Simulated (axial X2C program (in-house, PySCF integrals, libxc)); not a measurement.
# Relativistic diatomic calculation, with input and output: ZrS

- system: ZrS, single determinant with M_S = 1 and |Λ| = 2.
- method: M06, spin-free X2C-1e, Zr dyall-cv3z, S dyall-av3z (cores contracted) (axial X2C program (in-house, PySCF integrals, libxc))

## Input file
```
{"zs": [40, 16], "q": 0, "bas": ["dyall-cv3z", "dyall-av3z"], "levels": ["PBE0", "HF", "M06"], "cc": true, "r0": 2.21, "thr": -1.0, "nmax": 90, "npts": 10, "nst": 2, "ntry": 6}
```

The line is the task of a batch: nuclear charges, charge, bases, the levels to run, a first guess of the distance and further settings. This report covers M06 without spin-orbit coupling. The log is that of the reference distance 2.187 Å.

The run was one of a batch that the task file lists, launched with:
```bash
python <driver script> task.json out
```

## Log
```
spin-free X2C-1e  M06
basis functions 223  fitting functions 1052  grid points 5081
iter        total energy     max residual
   1      -3997.684889118     1.76e-01
   2      -3997.690504887     3.47e-03
   3      -3997.689508628     6.30e-03
   4      -3997.690804992     1.69e-03
   5      -3997.690919398     4.72e-04
   6      -3997.690929369     1.45e-04
   7      -3997.690933370     1.15e-04
   8      -3997.690933989     3.11e-05
   9      -3997.690934185     1.88e-05
  10      -3997.690934213     6.11e-06
  11      -3997.690934217     2.41e-06
  12      -3997.690934217     4.16e-07
converged
one-electron -5828.88898275  Coulomb 1817.31977589  exact exchange -37.31417745  xc functional -103.66507848  nuclear repulsion 154.85752857
```

## The points of the curve

```
R (Å)   E (hartree)  dipole (D; origin at the first atom, positive when the second is positive)  highest filled (eV)  lowest empty (eV)
2.056  −3997.682073                                                                       −4.18                −4.60              −1.92
2.121  −3997.688979                                                                       −4.54                −4.76              −1.98
2.187  −3997.690934                                                                       −4.89                −4.92              −2.06
2.264  −3997.688390                                                                       −5.28                −5.04              −2.21
2.340  −3997.681921                                                                       −5.65                −5.12              −2.35
```

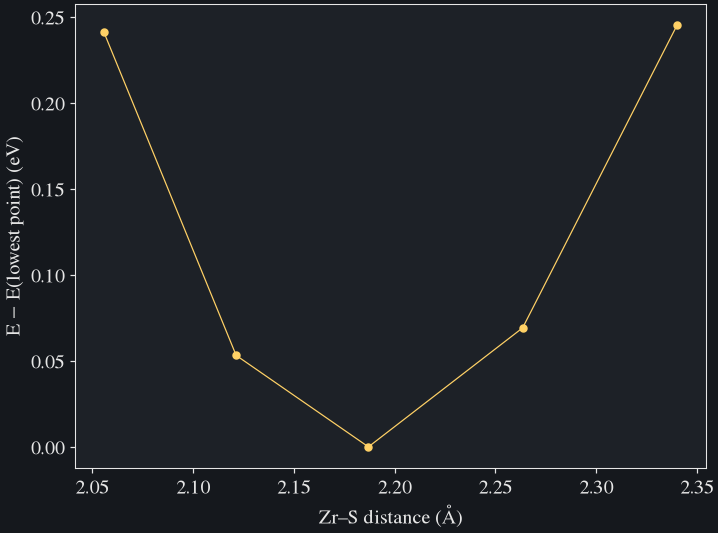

Figure 1. Energy at 5 bond lengths, for one set of occupations held fixed; the line joins the points. A polynomial of degree 3 through 5 points gives rₑ = 2.185 Å, ωₑ = 532.0 cm⁻¹ and Bₑ = 0.1498 cm⁻¹. The minimum lies 5.40 eV below Zr + S, each computed as one determinant at the same level.

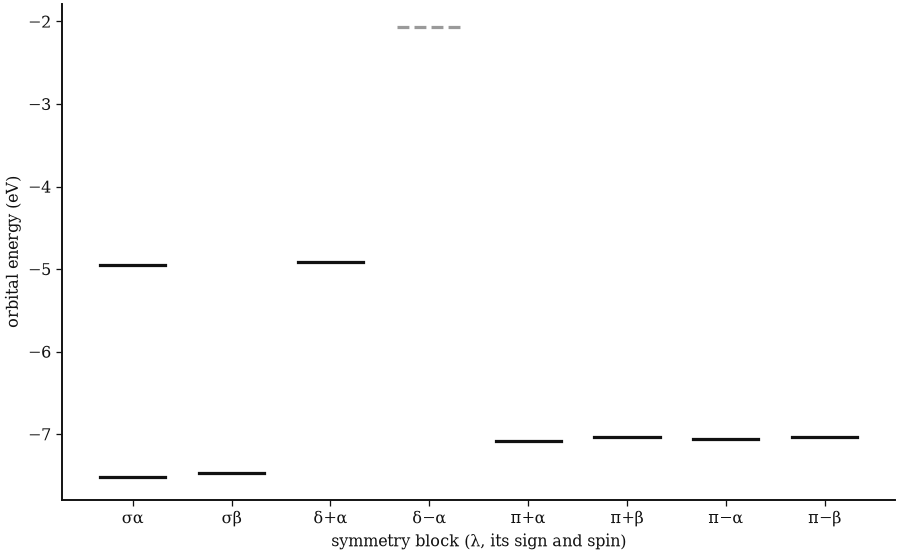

Figure 2. Orbital energies near the frontier at 2.19 Å, filled (solid) and empty (dashed); a label such as π−α means λ = −1 and α spin. The highest filled orbital (δ+α; 97 % Zr d) lies at −4.92 eV, the lowest empty one (δ−α; 96 % Zr d, 2 % S d) at −2.06 eV.

## Results in brief

```
                    quantity                      value
                     outcome                  converged
              bond length rₑ                    2.185 Å
                          ωₑ                 532.0 cm⁻¹
       energy at the minimum        −3997.69094 hartree
   depth below the fragments                    5.40 eV
largest ⟨S²⟩ along the curve                       2.01
                    hardware  1 CPU thread, shared host
                   wall time                       12 s
```

## Notes

Caveats: 5 of the 10 points asked for were kept.
